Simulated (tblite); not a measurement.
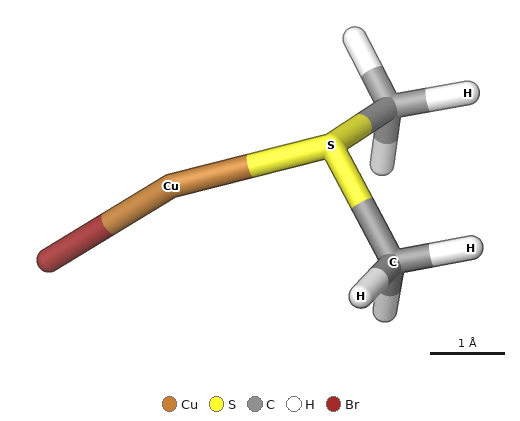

Fig. 1: The structure (stick view, seen at a tilt). Sticks mark near contacts.

**Frequency calculation of C2H6BrCuS (charge +1)**

The run: frequency calculation of C2H6BrCuS, charge +1, multiplicity 2. Method and program: GFN2-xTB harmonic vibrations, gas phase (tblite 0.8.0).

### Input
```
{"job": {"kind": "ir", "xc": "GFN2-xTB", "basis": "xTB"}, "charge": 1, "multiplicity": 2}
Cu    -0.095796     1.103177    -2.043878
S     -0.191843     0.917534     0.261718
C      1.358233     0.108370     0.743618
C     -1.375819    -0.416493     0.588373
H      1.485185    -0.824217     0.200624
H      1.328164    -0.083812     1.814038
H      2.175270     0.789603     0.524843
H     -1.092821    -1.316429     0.049168
H     -1.388956    -0.610853     1.658939
H     -2.358752    -0.078499     0.273566
Br     0.181198     0.426739    -4.171752
```

The first line tells a small driver script what to run in tblite; the rest is the geometry in Å.

Launch command:
```bash
OMP_NUM_THREADS=1 python <driver script> task.json out
```

### Log
```
mode    cm-1     km/mol
  1      26.2      6.60
  2      34.3      6.38
  3     108.6      1.35
  4     124.4      5.02
  5     137.7      0.01
  6     151.3      4.78
  7     178.6      3.16
  8     255.5      1.06
  9     283.9      0.79
 10     703.6     34.33
 11     733.8     12.28
 12     887.4      0.90
 13     915.7      0.14
 14     939.1      0.94
 15     997.6     39.45
 16    1317.6     11.43
 17    1321.3     37.38
 18    1391.5      1.33
 19    1406.2     17.96
 20    1406.6     59.58
 21    1417.4     32.64
 22    3027.2     15.07
 23    3029.5     68.05
 24    3036.0      2.77
 25    3036.6      1.24
 26    3059.8     11.17
 27    3061.6      2.49
ZPE 197.319  H(298)-E 224.126  G(298)-E 100.552 kJ/mol  S 414.47 J/(mol K)
```

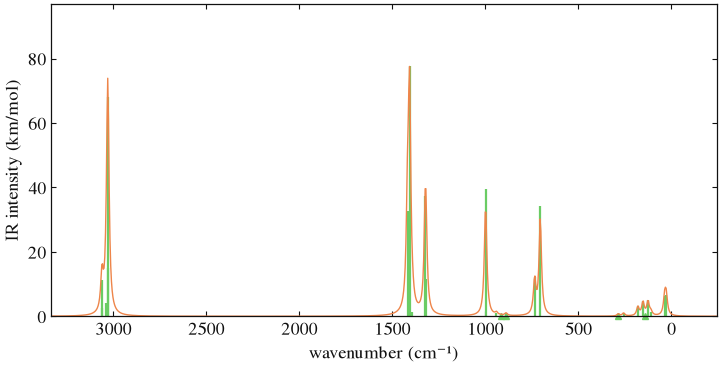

Fig. 2: Harmonic infrared spectrum, unscaled: sticks (degenerate modes added up, dark ones marked on the axis) with a Lorentzian envelope of 16 cm⁻¹ full width, scaled to the tallest stick. 27 modes from 26 to 3062 cm⁻¹, none imaginary. The strongest line is at 1406 cm⁻¹ (78 km/mol).

### Key numbers

- outcome: converged
- total energy: −493.4733 eV
- zero-point energy: 47.1600 kcal/mol
- hardware: 1 CPU thread, shared host
- peak memory: 0.55 GiB

The GFN2-xTB harmonic vibrations run behind this (11 atoms in its input) took 0.32 s (wall time) on one thread of Arm Neoverse V2. The machine was shared with other jobs.
